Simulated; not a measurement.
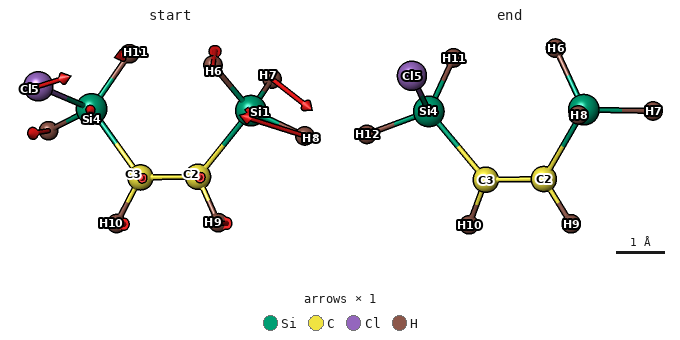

The structure of C2H7ClSi2 (coarse preliminary run) before (left) and after (right) a relaxation, at one scale. The red arrows give the displacements, at their true length.

Style: ball-and-stick. Shown at a tilt.

The start comes from a force field.

All numbers below come from RKS PBE-D4/def2-SVP.

Input file:
```yaml
crystal:
  periodic: [false, false, false]
  atoms:
    - {symbol: Si, position_ang: [-1.651300, 0.722200, -0.834400]}
    - {symbol: C, position_ang: [-0.711300, -0.846300, -0.442500]}
    - {symbol: C, position_ang: [0.457400, -1.074200, 0.222300]}
    - {symbol: Si, position_ang: [1.583900, 0.157600, 1.084000]}
    - {symbol: Cl, position_ang: [2.851300, 0.741500, -0.431600]}
    - {symbol: H, position_ang: [-0.710400, 1.698900, -1.444800]}
    - {symbol: H, position_ang: [-2.108900, 1.255000, 0.461000]}
    - {symbol: H, position_ang: [-2.786200, 0.420300, -1.704600]}
    - {symbol: H, position_ang: [-1.210600, -1.714000, -0.906600]}
    - {symbol: H, position_ang: [0.851200, -2.111600, 0.287200]}
    - {symbol: H, position_ang: [0.879300, 1.343900, 1.540200]}
    - {symbol: H, position_ang: [2.373400, -0.538500, 2.109200]}
basis:
  gaussian: {orbitals: def2-SVP}
hamiltonian: {xc: pbe, dispersion: d4}
relax: {f_tol: 0.03, max_steps: 200}
```

Command:
```bash
dft run in.yaml --threads 4 --pin off --events-out ev --progress --plain --max-ram 10444MiB
```

Q: What changed between the two?

A: After 29 geometry steps the energy has fallen by 0.247 eV. Largest force component: 0.96 eV/Å at the start, 0.027 eV/Å at the end. The forces were under the threshold at step 8 (counted from 0), but the run went on from there. H8 moves most after the best rigid fit: 1.66 Å. By element the largest moves are H 1.66 Å, Cl 0.90 Å, C 0.32 Å, Si 0.26 Å. Near-neighbour distances that change, for instance: Si4–H11 1.453 → 1.502 Å, Si1–H8 1.462 → 1.506 Å, Si4–Cl5 2.060 → 2.095 Å, Si1–H7 1.474 → 1.507 Å. Among the angles between lasting bonds that change: C3–Si4–Cl5 102.6° → 109.6°, H11–Si4–H12 115.4° → 109.8°, Si1–C2–H9 110.1° → 115.5°. Among other motions, groups turn about Si1–C2 by about 75°, C3–Si4 by about 35°. Cost: 34 s on 4 threads of Arm Neoverse V2 (shared host).
